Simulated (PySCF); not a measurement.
C$_{5}$H$_{11}$NO$_{2}$Si

Input file:

```
{"job": {"kind": "nmr", "xc": "PBE0", "basis": "pcSseg-1"}, "charge": 0, "multiplicity": 1}
C      4.255304    -0.818788     0.273424
C      3.490934    -0.240015     1.181587
O      2.163781    -0.068245     1.112569
Si     1.094680    -0.503324    -0.053880
C     -0.514902     0.169960     0.698893
C     -1.531340    -0.149361    -0.346817
O     -1.222106    -0.798199    -1.332295
N     -2.780821     0.315501    -0.141896
C     -3.863889     0.096134    -1.069573
H      3.839533    -1.216323    -0.634098
H      5.314901    -0.906619     0.420914
H      3.902052     0.163386     2.100966
H      1.068926    -1.956663    -0.190081
H      1.414111     0.174149    -1.307729
H     -0.491441     1.240684     0.897642
H     -0.780831    -0.322765     1.633494
H     -2.975136     0.846223     0.692350
H     -3.465791    -0.493587    -1.893528
H     -4.243945     1.045089    -1.452830
H     -4.679168    -0.450581    -0.592148
```

Command:

```sh
OMP_NUM_THREADS=1 python probes_run.py task.json out
```

Geometry: GFN2-xTB.

The calculation used PBE0/pcSseg-1, SCF density, gas phase, non-relativistic in PySCF.

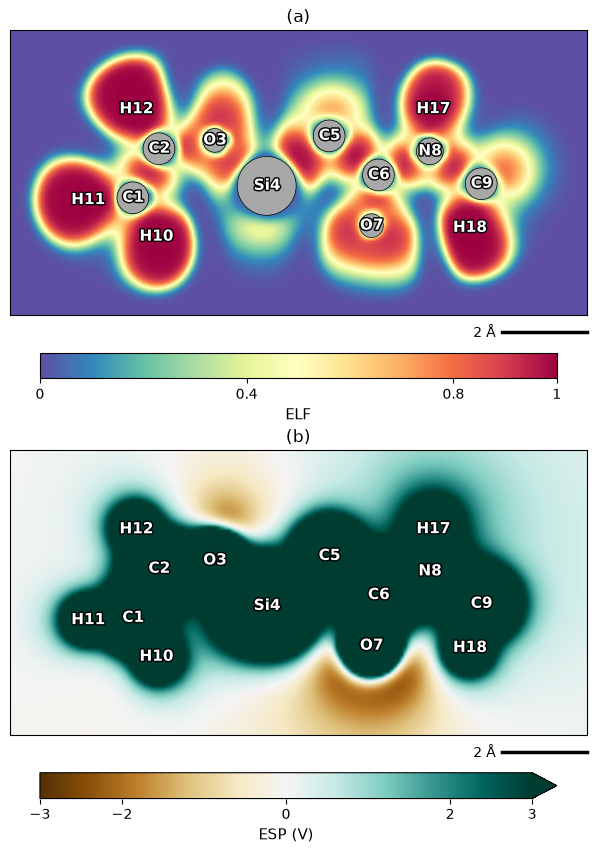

Figure 1. (a) ELF; (b) molecular electrostatic potential on the plane of atoms Si4, C5 and C6. Grey discs cover the atomic cores in the ELF map.

> Read the bonding off the picture.

- The section cuts through C, O, Si, N and H sites.
- C–O (1.22 Å): the ELF peaks at about 0.85 between the atoms: a multiple bond.
- C–C (1.32 Å): the ELF peaks at about 0.90 between the atoms; a multiple bond.
- C–N (1.35 Å): the ELF peaks at about 0.90 between the atoms: localised, covalent bonding.
- Si–O (1.64 Å): the ELF peaks at about 0.85 between the atoms; a polar covalent bond.
- C–Si (1.90 Å): the ELF peaks at about 0.95 between the atoms, as expected for a covalent bond.
- The ELF also peaks beside O7 and O3, away from the bonds: lone-pair regions.
- In this plane, outside the dense part of the molecule, the potential is most negative (−2.2 V) near O7.

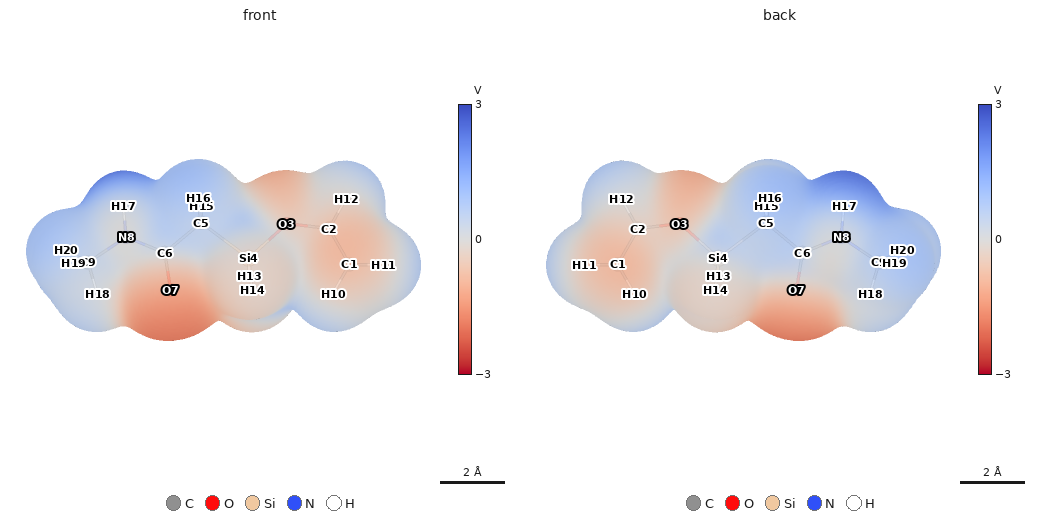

Figure 2. The electrostatic potential painted on the density surface at 0.002 e/bohr³, seen from the front and from behind; the colour scale runs from red (negative) to blue (positive).

> Where is the surface potential most negative and most positive?

The most negative region (about −1.8 V) lies over O7, the most positive (about +2.3 V) over H17. O7 is a likely acceptor of a hydrogen bond.

> What dipole moment does the calculation give?

Its dipole moment is 3.95 D.

Run time: the PBE0/pcSseg-1 NMR shielding run behind this (20 atoms in its input) took 92 s on one thread of Arm Neoverse N1, with a peak memory of 0.95 GiB. The host was shared with other jobs.
